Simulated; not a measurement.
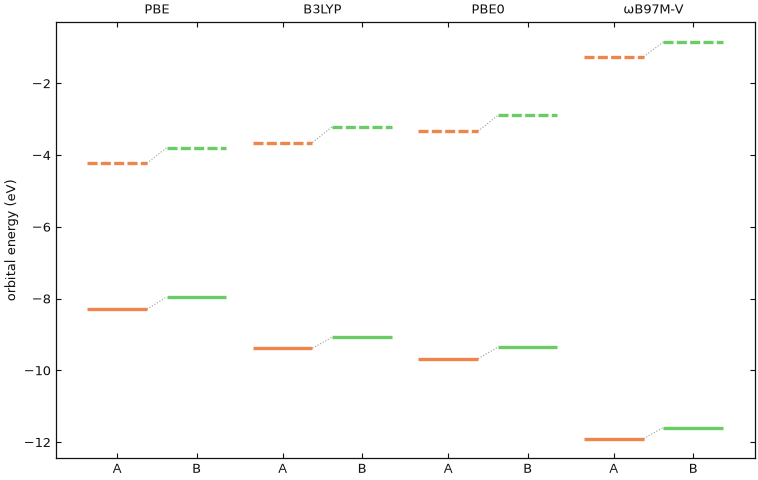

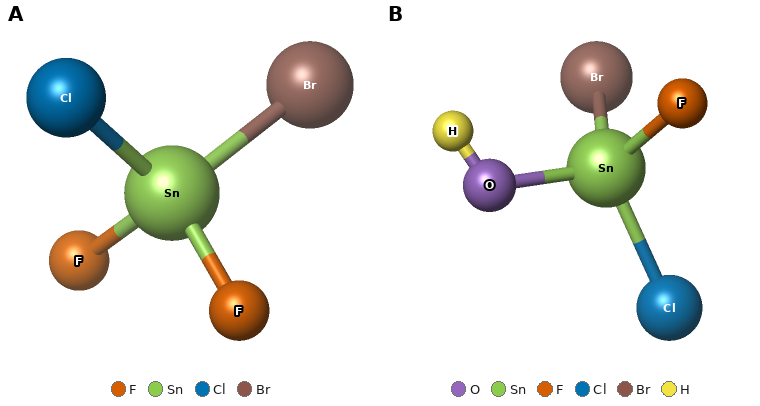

One change: A, SnBrClF₂ (SMILES [F][Sn]([F])([Cl])[Br]), becomes B, SnHOBrClF (SMILES [OH][Sn@@]([F])([Cl])[Br]). F on Sn is replaced by OH. HOMO (solid) and LUMO (dashed) computed in def2-TZVPP at PBE0-D4/def2-TZVP geometries, both minima by their frequencies, gas phase.

Question: What does the change do to HOMO and LUMO?

Answer: PBE: the HOMO rises by 0.35 eV, the LUMO rises by 0.44 eV, and the separation goes from 4.07 to 4.16 eV. B3LYP: the HOMO rises by 0.32 eV, the LUMO rises by 0.44 eV, and the separation goes from 5.73 to 5.86 eV. PBE0: the HOMO rises by 0.32 eV, the LUMO rises by 0.44 eV, and the separation goes from 6.34 to 6.46 eV. ωB97M-V: the HOMO rises by 0.31 eV, the LUMO rises by 0.41 eV, and the separation goes from 10.64 to 10.74 eV.

Question: Do the functionals agree on the effect?

Answer: They agree on the direction for both levels; the HOMO shift lies between 0.31 and 0.35 eV and the LUMO shift between 0.41 and 0.44 eV, while the separations themselves differ by up to 6.6 eV between functionals.

Known limits of this run: core potentials past krypton; spin-orbit coupling is left out, and with Sn it can shift these values.
